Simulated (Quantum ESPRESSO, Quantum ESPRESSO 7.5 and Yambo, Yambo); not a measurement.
# AlN (honeycomb monolayer): one start, several treatments of the self-energy

Aim: compare treatments of exchange, screening and correlation for the gap of AlN (honeycomb monolayer).

Program: Quantum ESPRESSO 7.5 and Yambo 5.3.0. Level of theory: PBE and many-body steps on it, plane waves. Results are calculated unless marked as measured.

## (1) The structure

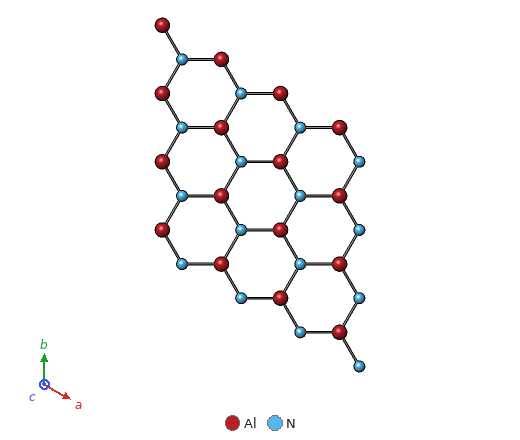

The starting structure, seen from above (aluminium red, nitrogen blue). 4×4×1 cells are drawn.

The cell holds 2 atoms: 1 Al and 1 N. Its edges and angles: a = 3.127 Å, b = 3.127 Å, c = 14.000 Å, α = 90.0°, β = 90.0°, γ = 120.0°. Vacuum lies along c.

The structure was relaxed with PBE. The runs that relaxed it are not among those shown.

## (2) Empty states on the mesh, 9×9×1 mesh, 314 bands

This step: Quantum ESPRESSO 7.5; DFT, PBE, plane waves, norm-conserving pseudopotentials.

The sums over transitions need many empty states on a uniform mesh; this step solves for them.

pw.in reads:

```
&control
  calculation = 'nscf'
  prefix = 'x'
  outdir = 'o'
  pseudo_dir = 'pseudo'
/
&system
  ibrav = 0
  nat = 2
  ntyp = 2
  ecutwfc = 72.0
  nbnd = 314
  force_symmorphic = .true.
/
&electrons
  conv_thr = 1e-9
  electron_maxstep = 80
  diago_full_acc = .true.
  diago_thr_init = 5e-6
/
ATOMIC_SPECIES
  Al 26.982 Al.upf
  N 14.007 N.upf
CELL_PARAMETERS angstrom
  3.1273653007 -0.0000000002 0.0000000000
  -1.5636826502 2.7083777974 0.0000000000
  0.0000000000 0.0000000000 14.0000000000
ATOMIC_POSITIONS crystal
  Al 0.3333333333 0.6666666667 0.5000000000
  N 0.6666666667 0.3333333333 0.5000000000
K_POINTS automatic
  9 9 1 0 0 0
```

The run is started by

```bash
OMP_NUM_THREADS=1 mpirun -n 4 pw.x -nk 4 -in pw.in > pw.out
```

The program printed:

```text
Program PWSCF v.7.5 starts

     This program is part of the open-source Quantum ESPRESSO suite
     for quantum simulation of materials; please cite
         "P. Giannozzi et al., J. Phys.:Condens. Matter 21 395502 (2009);
         "P. Giannozzi et al., J. Phys.:Condens. Matter 29 465901 (2017);
         "P. Giannozzi et al., J. Chem. Phys. 152 154105 (2020);
     in publications or presentations arising from this work. More details at

     Atomic positions and unit cell read from directory:
     o/x.save/

     Message from routine setup:
[...]
k = 0.0000 0.2566 0.0000 (  8226 PWs)   bands (ev):

[...]
36.7655  37.2531  37.4331  37.8505  38.2207  38.3669  40.0332  40.9210
     [... 28 further rows ...]
   104.5462 104.8411 104.8783 105.0926 105.8637 106.1681 106.2259 106.8662
   106.9141 107.5954

          k = 0.0000 0.3849 0.0000 (  8248 PWs)   bands (ev):

     [... further k-points ...]

     highest occupied, lowest unoccupied level (ev):    -3.1324   -0.2263

     XML data file, pseudopotentials, collected wavefunctions

=------------------------------------------------------------------------------=
   JOB DONE.
=------------------------------------------------------------------------------=
```

Elapsed: 99 s, on 4 MPI ranks of Arm Neoverse V1, shared host; peak memory 1.1 GiB; 6.6 min of CPU time.

Numbers from this step:

- gap: 2.906 eV
- k of the valence top: 0.3333, 0.3333, 0
- k of the conduction bottom: 0, 0, 0
- least direct gap: 3.616 eV
- k points computed: 12
- lowest point of the top converged band, above the valence top: 108.4977 eV

On this mesh the gap is 2.906 eV.

The density comes from a self-consistent run that is not shown.

## (3) Conversion and set-up

This step: Yambo 5.3.0; conversion and set-up on PBE, plane waves, norm-conserving pseudopotentials.

The states are converted to the many-body program's format and the q mesh is built.

The run is started by

```bash
(cd o/x.save; p2y > p2y.log; mv SAVE ../..); yambo > setup.log
```

The program printed:

```text
 Yambo, version 5.3.0

 [02] CORE Variables Setup
 =========================

  [02.01] Unit cells
  ==================

  Cell kind             :  HCP
  Atoms in the cell     :  Al  N
  number of Al atoms    :  1
  number of N  atoms    :  1

  List of atomic masses
  Mass of Al    :  26.98200
  Mass of N     :  14.00700

  List of atomic coordinates    : [cc]
  Al1       : -0.10652E-09   3.4121       13.228      order 1
  N1       :   2.95493   1.70603  13.22808  order 2

  Alat factors          :   5.90986   5.11809  26.45617 [a.u.]
  Direct lattice volume :  800.2257 [a.u.]
[...]
K/Q-points units:
 rlu = crystal or reduced units; cc = cartesian coordinates; iku = interal k-units

 Q [ 1]         [rlu]:  0.000000  0.000000  0.000000
 Q [ 2]         [rlu]:  0.63752E-17  0.11111       0.0000
 Q [ 3]         [rlu]:  0.12750E-16  0.22222       0.0000
[...]
Q [ 8]         [rlu]:  0.111111  0.333333  0.000000
 Q [ 9]         [rlu]:  0.111111  0.444444  0.000000
 Q [10]         [rlu]:  0.222222  0.222222  0.000000
 Q [11]         [rlu]:  0.222222  0.333333  0.000000
 Q [12]         [rlu]:  0.333333  0.333333  0.000000

  [03.01] X indexes
  =================

   [03.01.01] Sigma indexes
   ========================

 [06] Game Over & Game summary
```

## (4) G0W0, Godby-Needs plasmon pole

G0W0 replaces the xc potential by the self-energy, built once from these orbitals. Only a window of levels is corrected, while the sums run over the empty bands that the input names.

This step: G0W0 on PBE, plane waves, norm-conserving pseudopotentials.

gw2.in reads:

```
HF_and_locXC
gw0
dyson
ppa
em1d
rim_cut
rim_w
RandQpts= 3000000
RandGvec= 100 RL
CUTGeo= "slab z"
RandGvecW= 9 RL
EXXRLvcs= 72 Ry
VXCRLvcs= 288 Ry
Chimod= "HARTREE"
% BndsRnXp
 1 | 148 |
%
NGsBlkXp= 13 Ry
% LongDrXp
 1 | 1 | 0 |
%
% GbndRnge
 1 | 148 |
%
DysSolver= "n"
ExtendOut
PPAPntXp= 27.21138 eV
% QPkrange
 12 | 12 | 3 | 6 |
 1 | 1 | 3 | 6 |
%
```

The run is started by

```bash
OMP_NUM_THREADS=1 mpirun -n 4 yambo -F gw2.in -J gw2 -C gw2 > gw2.log
```

The program printed:

```text
 Yambo, version 5.3.0

 [02] CORE Variables Setup
 =========================

  [... cell, symmetries and grids as in the set-up ...]

  [02.05] Energies & Occupations
  ==============================

  [X] === General ===
  [X] Electronic Temperature                        :  0.000000  0.000000 [eV K]
  [X] Bosonic    Temperature                        :  0.000000  0.000000 [eV K]
  [X] Finite Temperature mode                       : no
  [X] El. density                                   :  0.67464E+23 [cm-3]
  [X] Fermi Level                                   : -3.132387 [eV]

  [X] === Gaps and Widths ===
  [X] Conduction Band Min                           :  2.906104 [eV]
  [X] Valence Band Max                              :  0.000000 [eV]
  [X] Filled Bands                                  :   4
  [X] Empty Bands                                   :    5  314
  [X] Direct Gap                                    :  3.616069 [eV]
  [X] Direct Gap localized at k                     :  1
  [X] Indirect Gap                                  :  2.906104 [eV]
  [X] Indirect Gap between kpts                     :  12   1
  [X] Last valence band width                       :  1.189183 [eV]
  [X] 1st conduction band width                     :  3.103940 [eV]

 [03] Transferred momenta grid and indexing
 ==========================================

 IBZ Q-points                                      :  12
 BZ  Q-points                                      :   81

 K/Q-points units:
 rlu = crystal or reduced units; cc = cartesian coordinates; iku = interal k-units

 Q [ 1]         [rlu]:  0.000000  0.000000  0.000000
 Q [ 2]         [rlu]:  0.63752E-17  0.11111       0.0000
 Q [ 3]         [rlu]:  0.12750E-16  0.22222       0.0000
 Q [ 4]         [rlu]:  0.19126E-16  0.33333       0.0000
 Q [ 5]         [rlu]:  0.25501E-16  0.44444       0.0000
 Q [ 6]         [rlu]:  0.111111  0.111111  0.000000
 Q [ 7]         [rlu]:  0.111111  0.222222  0.000000
 Q [ 8]         [rlu]:  0.111111  0.333333  0.000000
 Q [ 9]         [rlu]:  0.111111  0.444444  0.000000
 Q [10]         [rlu]:  0.222222  0.222222  0.000000
 Q [11]         [rlu]:  0.222222  0.333333  0.000000
 Q [12]         [rlu]:  0.333333  0.333333  0.000000

 [04] Coloumb potential Random Integration (RIM)
 ===============================================

 Performing RIM of v_slab

  [04.01] RIM initialization
  ==========================

  * Diagonal components only detected *

  8 x (sBL volume)        :  0.030615 [a.u.]
  sBZ random points       :  3000000
  Points outside the sBZ  :  24000829
  RL volume               :  0.309975 [a.u.]
  Integrated volume       :  0.309965 [a.u.]

  [04.02] RIM integrals
  =====================

  Gamma point sphere radius             :  0.032028 [a.u.]
  Points outside the sphere             :  2398884
  [Int_sBZ(q=0) 1/q^2]*(Vol_sBZ)^(-1/3) =:  7.268444
                                 should be <:  7.795600

  Summary of Coulomb integrals for non-metallic bands |Q|[au] RIM/Bare

  Q [1] 0.100000E-4 0.932378 * Q [2] 0.136405 0.909056
  Q [6] 0.236260 0.992058 * Q [3] 0.272809 1.002035
  Q [7] 0.360893 1.010014 * Q [4] 0.409214 1.010368
  Q [10] 0.472520 1.009377 * Q [8] 0.491814 1.009017
  Q [5] 0.545619 1.007894 * Q [11] 0.594574 1.006869
  Q [9] 0.625085 1.006330 * Q [12] 0.708779 1.005013
  Non-periodic chartesian directions : none
  Optical renormalization            :  26.45617 [au]
  Polarizability dimension           : length

 [05] Coloumb potential CutOffslab
 =================================

 Cut directionsZ
 Slab Cutoff:Z
 Symmetry test passed : yes

 [06] Dipoles
 ============

  [06.01] Setup: observables and procedures
  =========================================

 [07] Dynamic Dielectric Matrix (PPA)
 ====================================

 [WR./gw2//ndb.pp]---------------------------------------------------------------
  Brillouin Zone Q/K grids (IBZ/BZ)                :   12   81   12   81
  RL vectors                                       :  10391 [WF]
[...]
<4|nlXC|4> = -21.16154  0.12442E-16 <4|lXC|4> = -16.86432 -0.37763E-15
 <5|nlXC|5> = -3.617377  0.37580E-18 <5|lXC|5> = -6.791517  0.46480E-25
 <6|nlXC|6> = -2.004466  0.95266E-19 <6|lXC|6> = -4.026277 -0.20985E-26

  Corrections @ K [12] :  [eV]
 <3|nlXC|3> = -19.21589  0.19336E-17 <3|lXC|3> = -13.87665  0.20283E-16
 <4|nlXC|4> = -19.02892 -0.37783E-17 <4|lXC|4> = -15.13151 -0.88508E-16
 <5|nlXC|5> = -2.617808 -0.86495E-18 <5|lXC|5> = -6.808150 -0.33043E-15
 <6|nlXC|6> = -4.391574  0.20400E-18 <6|lXC|6> = -9.321173  0.18882E-15

  [08.01] Hartree-Fock occupations report
  =======================================

  [Hartree-Fock] === General ===
  [Hartree-Fock] Electronic Temperature             :  0.000000  0.000000 [eV K]
  [Hartree-Fock] Bosonic    Temperature             :  0.000000  0.000000 [eV K]
  [Hartree-Fock] Finite Temperature mode            : no
  [Hartree-Fock] El. density                        :  0.67464E+23 [cm-3]
  [Hartree-Fock] Fermi Level                        : -3.132387 [eV]

  [Hartree-Fock] === Gaps and Widths ===
  [Hartree-Fock] Conduction Band Min                :  3.340844 [eV]
  [Hartree-Fock] Valence Band Max                   : -0.160079 [eV]
  [Hartree-Fock] Filled Bands                       :   4
  [Hartree-Fock] Empty Bands                        :    5  314
  [Hartree-Fock] Direct Gap                         :  4.148324 [eV]
  [Hartree-Fock] Direct Gap localized at k          :  2
  [Hartree-Fock] Indirect Gap                       :  3.500923 [eV]
  [Hartree-Fock] Indirect Gap between kpts          :  11   2
  [Hartree-Fock] Last valence band width            :  4.847107 [eV]
  [Hartree-Fock] 1st conduction band width          :  6.859542 [eV]

 [09] Dyson equation: Newton solver
 ==================================

  [09.01] RIM-W interpolation
  ===========================

  [WARNING] RIM-W works only for 2D semiconductors with slab cutoff
  Found compatible q grid: 2D
  q_min[ 1 ]:  0.11111      0.24760E-11   0.0000     [rlu]
   0.111111  0.055556  0.000000 [iku]
  q_min[ 2 ]:  0.63752E-17  0.11111       0.0000     [rlu]
   0.82050E-11  0.11111       0.0000     [iku]
  G-vectors :   9
  G-vectors loaded:   61
  Number of interpolated frequencies:  2

  Evaluating coefficients q = 0
  Evaluating coefficients q = 0

  [09.02] RIM-W integrals
  =======================

  8 x (sBL volume)        :  0.030615 [a.u.]
  sBZ random points       :  3000000
  Points outside the sBZ  :  24000829
  RL volume               :  0.309975 [a.u.]
  Integrated volume       :  0.309965 [a.u.]

  [09.03] RIM integrals
  =====================

  Comparison between head Wc = W - v averages: < Wc > [au] RIM-W/RIM

   < -Wc [Q = 1] > 0.971654E-2 0.559728E-5 * < -Wc [Q = 2] > 0.002891 0.002805
   < -Wc [Q = 3] > 0.650072E-3 0.641011E-3 * < -Wc [Q = 4] > 0.233556E-3 0.231173E-3
   < -Wc [Q = 5] > 0.107171E-3 0.106374E-3 * < -Wc [Q = 6] > 0.913871E-3 0.899976E-3
   < -Wc [Q = 7] > 0.325631E-3 0.322289E-3 * < -Wc [Q = 8] > 0.143920E-3 0.142887E-3
   < -Wc [Q = 9] > 0.739655E-4 0.735600E-4 * < -Wc [Q = 10] > 0.161800E-3 0.160749E-3
   < -Wc [Q = 11] > 0.868019E-4 0.864236E-4 * < -Wc [Q = 12] > 0.534351E-4 0.532941E-4

  Comparison between head Wc = W - v averages: < Wc > [au] RIM-W/RIM

   < -Wc [G = 1,G`=0] > 0.971654E-2 0.559728E-5 * < -Wc [G = 2,G`=0] >-0.853361E-3  0.00000
   < -Wc [G = 3,G`=0] >-0.853361E-3  0.00000 * < -Wc [G = 4,G`=0] > 0.488211E-4  0.00000
   < -Wc [G = 5,G`=0] > 0.488211E-4  0.00000 * < -Wc [G = 6,G`=0] >-0.257445E-4  0.00000
   < -Wc [G = 7,G`=0] >-0.257445E-4  0.00000 * < -Wc [G = 8,G`=0] > 0.214332E-6  0.00000
   < -Wc [G = 9,G`=0] > 0.214332E-6  0.00000

 [10] G0W0 (W PPA)
 =================

 [  GW  ] Bands range     :    1  148
 [GW/PPA] G damping       :  0.100000 [eV]

 QP @ state[ 1 ] K range:  1  1
 QP @ state[ 1 ] b range:   3   6
 QP @ state[ 2 ] K range:  12  12
 QP @ state[ 2 ] b range:   3   6

  Sc/G bands                                       :    1  148
  Sc/G damping                                     :  0.100000 ev
  Sc bands terminator                              : no
  Sx RL components                                 :   8177

  QP @ state[ 1 ] K range                          :  1  1
  QP @ state[ 1 ] b range                          :   3   6
  QP @ state[ 2 ] K range                          :  12  12
  QP @ state[ 2 ] b range                          :   3   6
  GF energies kind                                 : Perdew, Burke & Ernzerhof(X)+Perdew, Burke & Ernzerhof(C)
  GF WF`s kind                                     : Perdew, Burke & Ernzerhof(X)+Perdew, Burke & Ernzerhof(C)
  Xs energies kind                                 : Perdew, Burke & Ernzerhof(X)+Perdew, Burke & Ernzerhof(C)
  Xs WF`s kind                                     : Perdew, Burke & Ernzerhof(X)+Perdew, Burke & Ernzerhof(C)

 [14] Game Over & Game summary
```

This step gave:

- G0W0 gap on the points computed: 5.207 eV
- starting gap on the mesh: 2.906 eV
- k of the valence top: 0.3333, 0.3333, 0
- k of the conduction bottom: 0, 0, 0
- least direct G0W0 gap on the computed points: 5.820 eV
- Z at the valence top: 0.7869
- Z at the conduction bottom: 0.8654

The gap on the mesh goes from 2.91 eV to 5.21 eV, a correction of +2.30 eV.

(Part 1 of 2 ends here.)

[Paths, hosts, dates, memory and timing lines, banners, echoed tables and standing remarks are left out of the program output.]

[Logs are printed without paths, hosts, clocks, repeated set-up lines and the standing remarks that a program may print on its own settings, such as how far it seeks lower states.]

[Runs of the session that timed out or met a known fault of the program may be left out.]

[Hosts, paths, dates, database ids (printed as entryN), source tags and the programs' standing remarks are cut or masked in the printed files.]
